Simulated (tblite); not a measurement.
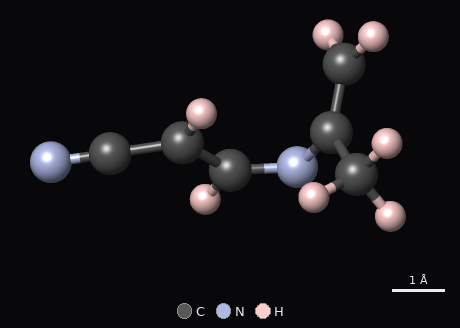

C$_{6}$H$_{7}$N$_{2}$ (multiplicity 2), before the relaxation. Style: ball-and-stick. Shown at a tilt.

The calculation used GFN2-xTB geometry optimisation, gas phase in tblite.

```xyz
15

C    -1.4138   -1.3337    0.6173
C    -1.0339   -0.3782   -0.2533
C    -1.7357    0.9307   -0.3600
N    -0.0116   -0.6083   -1.1381
C     1.2004   -0.3267   -0.7710
C     1.6921    0.2400    0.4859
C     3.0743    0.4924    0.6668
N     4.2104    0.7003    0.8263
H    -2.2534   -1.1815    1.2929
H    -0.9311   -2.2971    0.6500
H    -2.1305    1.0649   -1.3825
H    -1.0675    1.7586   -0.1385
H    -2.5986    1.0059    0.3353
H     1.9910   -0.5287   -1.5314
H     1.0036    0.4694    1.2898
```

Q: Predict the outcome.

A: The largest move after the best rigid fit is that of H10, 0.88 Å. Largest moves by element: H 0.88 Å, N 0.84 Å, C 0.55 Å. Some distances before and after: C5–C6 1.464 → 1.385 Å, C6–C7 1.417 → 1.386 Å, C2–N4 1.371 → 1.341 Å, C5–H14 1.115 → 1.086 Å. Bond angles that change, for instance: C2–N4–C5 118.5° → 127.4°, C6–C5–H14 114.7° → 118.4°, N4–C5–C6 129.9° → 126.1°. Among other motions, groups turn about C2–N4 by about 55°, N4–C5 by about 25°. The energy falls by 10.3 kcal/mol in 82 geometry steps. Cost: 0.39 s on 1 thread of Arm Neoverse V2 (shared host).

The structure at the end:

```xyz
15

C    -1.1185   -1.0205    0.7484
C    -1.0200   -0.0554   -0.2034
C    -2.1725    0.8449   -0.5381
N     0.0385    0.0638   -1.0178
C     1.2944   -0.1167   -0.7151
C     1.8663    0.0550    0.5348
C     3.2353   -0.0261    0.7326
N     4.3710   -0.1243    0.9062
H    -2.0307   -1.1741    1.2965
H    -0.3188   -1.7209    0.9203
H    -2.4047    0.7584   -1.5971
H    -1.8984    1.8806   -0.3444
H    -3.0504    0.5932    0.0488
H     1.9493   -0.2855   -1.5646
H     1.2550    0.3357    1.3822
```

The end point in the same view:

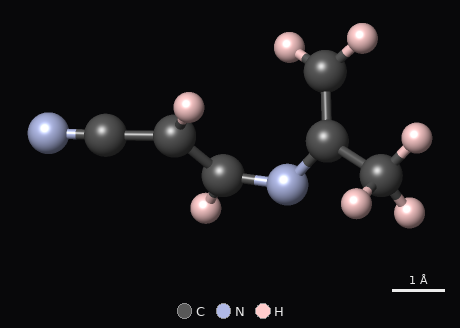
